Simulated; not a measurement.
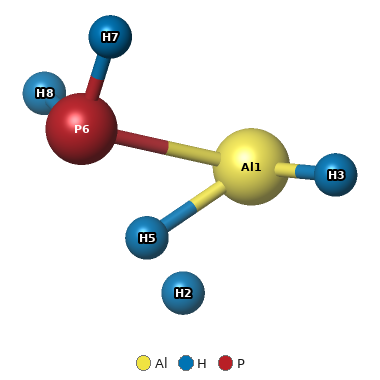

The system is the reacting system AlH6P (fragments AlH₃ + H₃P where the first distance is long, AlH₄P + H₂ where the second is long); the picture shows the reference structure. The first coordinate is: distance Al1–P6 (bond that forms); the second: distance H5–P6 (bond that breaks). Relaxed at each point: all other coordinates. The grid has 13 × 13 points. Points are written as (first, second). Energies: kJ/mol, counted from a guessed transition structure relaxed with its forming and breaking bonds held. Energies and slopes of some neighbouring points disagree (a jump in structure or state, or too coarse a mesh). The reference is spin-restricted, so regions where a bond is pulled apart into radicals lie too high. Computed with RKS B3LYP-D4/def2-SVP.

Its coordinates:

```xyz
8

Al   -0.9721   -0.3670   -0.4032
H     0.6512   -0.8802   -1.4629
H    -1.7275    0.5472   -1.4371
H    -1.3974   -1.7272    0.2621
H     0.8513   -0.2336   -0.7547
P     1.1276    0.8485    0.6863
H     0.3571    1.8707    1.3207
H     1.1098   -0.0583    1.7887
```

Range: distance Al1–P6 (bond that forms) from 2.052 to 3.552 Å; distance H5–P6 (bond that breaks) from 1.242 to 2.442 Å.

**What landscape does the calculation give?**

The lowest grid point is at (2.212 Å, 1.454 Å), −103 kJ/mol from a guessed transition structure relaxed with its forming and breaking bonds held. Some other grid points that lie below all their computed neighbours, which need not make them true minima: (3.397 Å, 1.454 Å) (14 kJ/mol higher). The energy also falls towards the edge at (2.317 Å, 2.442 Å) (11 kJ/mol above the lowest), where a further well may lie outside the range. The highest grid point, (3.552 Å, 2.442 Å), lies 193 kJ/mol above the lowest.

```
second ↓, first →  2.052  2.119  2.212  2.317  2.432  2.554  2.683  2.817  2.956  3.099  3.246  3.397  3.552
            2.442    −34    −61    −83    −93    −90    −79    −60    −36    −10     16     43     68     89
            2.318    −27    −53    −75    −85    −83    −72    −53    −30     −4     22     47     68     84
            2.197    −17    −44    −66    −77    −75    −63    −45    −21      3     27     47     62     73
            2.080     −6    −33    −56    −66    −64    −53    −34    −12     11     29     41     49     54
            1.965      8    −19    −42    −52    −51    −39    −21     −1     13     19     21     22     24
            1.854     26     −2    −25    −36    −34    −23     −7      0     −4     −7     −8     −7     −6
            1.747     47     19     −4    −15    −14     −3    −13    −24    −31    −35    −37    −37    −35
            1.644     72     44     20      9     10    −15    −34    −47    −55    −60    −62    −62    −61
            1.546    −27    −60    −91     34     −4    −32    −52    −65    −73    −78    −80    −80    −79
            1.454    −39    −72   −103     19    −17    −44    −62    −74    −82    −87    −89    −89    −88
            1.370    −38    −71   −102     20    −16    −42    −60    −72    −79    −83    −85    −85    −84
            1.296    −21    −54    −85     35      0    −26    −43    −55    −62    −65    −67    −67    −66
            1.242      3    −30    −61     59     24     −1    −18    −29    −36    −40    −42    −42    −41
```

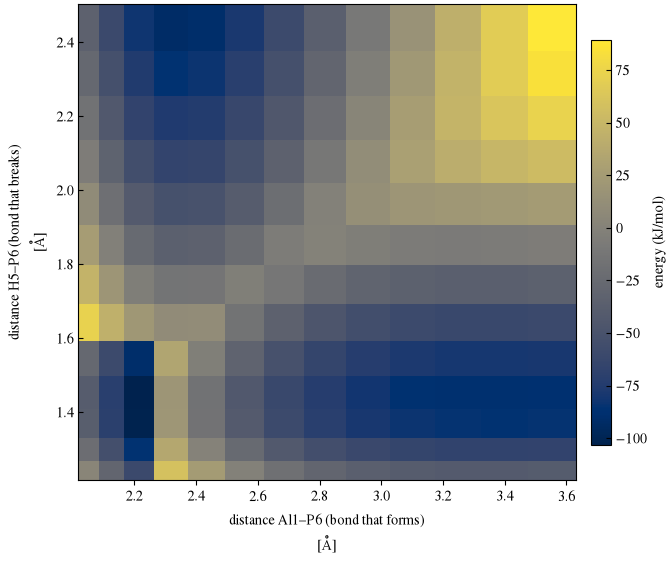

The picture shows one coloured cell a grid point.

Each point was launched as `dft run input.yaml --threads 1 --pin off --max-ram 2560MiB --backend cpu --events-out ev --progress --plain --runs-dir out`. The whole map (169 points run) took 21 min on 1 thread of Arm Neoverse V2, with other jobs on the host.
